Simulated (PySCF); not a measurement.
**C5H10S2: density, localisation and related maps**

Input file:

```
{"job": {"kind": "uv", "xc": "B3LYP", "basis": "def2-SVPD", "nstates": 8, "ntriplets": 3}, "charge": 0, "multiplicity": 1}
C     -1.338235    -0.781924     0.561688
C     -0.592592    -0.329097    -0.682193
S      0.433406    -1.678104    -1.371790
C      1.705420    -1.541454    -0.091063
S      1.804416     0.182599     0.506290
C      0.370089     0.830442    -0.455502
C     -0.242250     2.017561     0.266522
H     -0.651772    -0.900252     1.397475
H     -2.096905    -0.051586     0.833550
H     -1.828603    -1.734507     0.374088
H     -1.296573    -0.073493    -1.478449
H      2.660765    -1.830426    -0.523467
H      1.460044    -2.189872     0.749076
H      0.773258     1.149426    -1.421994
H     -1.127957     2.359281    -0.265411
H      0.476574     2.831894     0.307513
H     -0.516085     1.751543     1.283758
```

Launched as:

```sh
OMP_NUM_THREADS=1 python probes_run.py task.json out
```

Geometry: GFN2-xTB.

These are results of B3LYP/def2-SVPD, SCF density, gas phase (PySCF 2.14.0), not measurements.

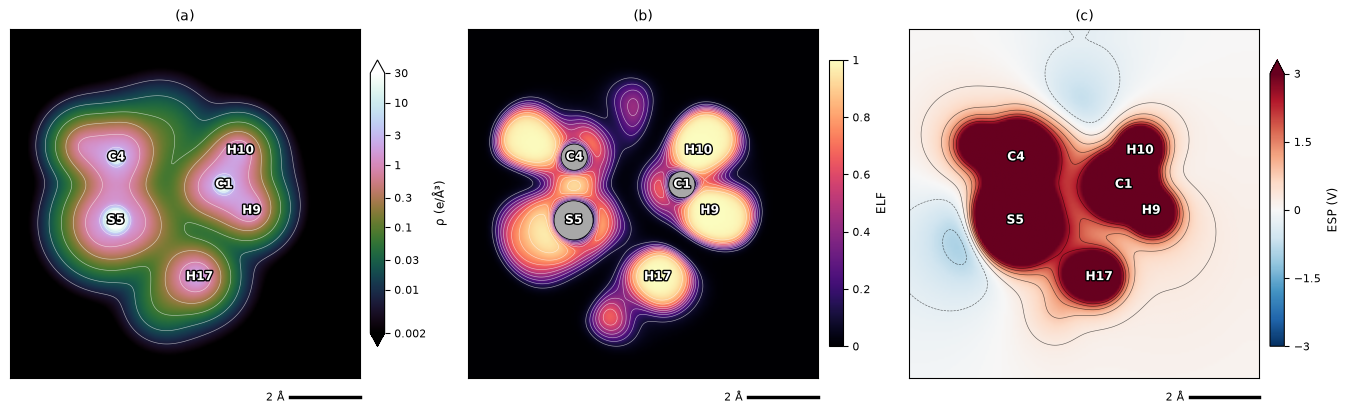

Figure 1. (a) electron density; (b) electron localisation function; (c) molecular electrostatic potential on the plane of atoms H9, C1 and H10. Grey discs cover the atomic cores in the ELF map.

### What does the map show?

The section cuts through C, S and H sites. C–S (1.83 Å): the density is about 1.2 e/Å³ at the midpoint; the ELF peaks at about 0.90 between the atoms, as expected for a covalent bond. C–H (1.09 Å): the density is about 1.9 e/Å³ at the midpoint; the ELF climbs to about 1 towards the hydrogen, as it does in any bond to H: a covalent bond by its length. The ELF also peaks beside S5, away from the bonds: lone-pair regions. In this plane, outside the dense part of the molecule, the potential is most negative (−0.9 V) near S5.

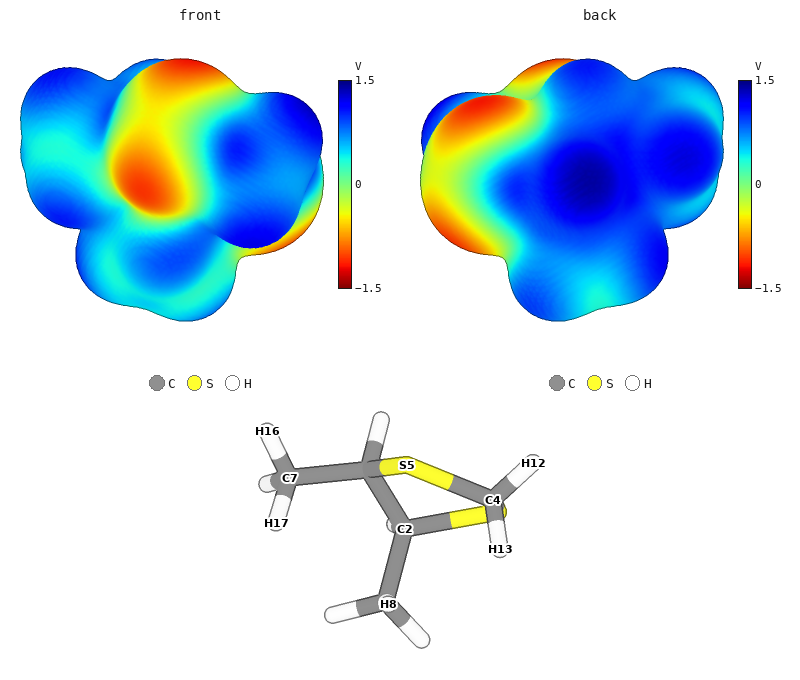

Figure 2. The molecular electrostatic potential painted on the density surface at 0.004 e/bohr³, seen from the front and from behind; the colour scale runs from red (negative) to blue (positive). The bare structure is drawn below in the same view.

### Where is the surface potential most negative and most positive?

The most negative region (about −1.1 V) lies over S3 and S5, the most positive (about +1.4 V) over H11.

Cost: the TDDFT B3LYP/def2-SVPD run behind this (17 atoms in its input) needed 92 s on one thread (processor not recorded).
